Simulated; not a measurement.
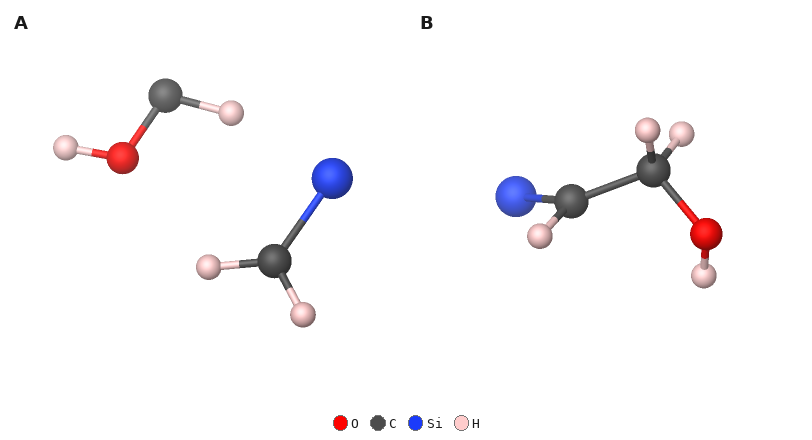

2 stationary structures of one formula. Geometries: PBE0-D4/def2-TZVP. Electronic energies: RHF-CCSD(T) (frozen core)/def2-TZVPP, without zero-point energy. No frequency run is at hand to confirm each as a minimum. Each is one conformer, not always the lowest.

### Rank them by energy, lowest first.

B is lowest (C1); A lies 67.2 kcal/mol above it (Cs).

Give E(B) − E(A) in kcal/mol at these levels too: PBE0-D4/def2-TZVPP; B3LYP-D4/def2-TZVPP; RHF-CCSD(T) (frozen core)/def2-TZVPP; PBE0-D4/def2-TZVP; r2SCAN-D4/def2-TZVPP; PBE-D4/def2-TZVPP; ωB97M-V/def2-TZVPP.

```json
{"level": "PBE0-D4/def2-TZVPP", "E(B) − E(A) (kcal/mol)": "−70.0"}
{"level": "B3LYP-D4/def2-TZVPP", "E(B) − E(A) (kcal/mol)": "−65.0"}
{"level": "RHF-CCSD(T) (frozen core)/def2-TZVPP", "E(B) − E(A) (kcal/mol)": "−67.2"}
{"level": "PBE0-D4/def2-TZVP", "E(B) − E(A) (kcal/mol)": "−70.0"}
{"level": "r2SCAN-D4/def2-TZVPP", "E(B) − E(A) (kcal/mol)": "−67.0"}
{"level": "PBE-D4/def2-TZVPP", "E(B) − E(A) (kcal/mol)": "−65.5"}
{"level": "ωB97M-V/def2-TZVPP", "E(B) − E(A) (kcal/mol)": "−66.4"}
```

Time and hardware: 14 timed runs behind this (inputs of 8 atoms) took 1.7 to 61 s of wall time each (median 3.3 s), on 2 threads of Arm Neoverse V2. Of these: PBE-D4/def2-TZVPP (2 runs), 1.7 s each; PBE0-D4/def2-TZVP (2 runs), 32 to 61 s each. This isn't a like-for-like benchmark. The hosts were shared, and the program was a development build.
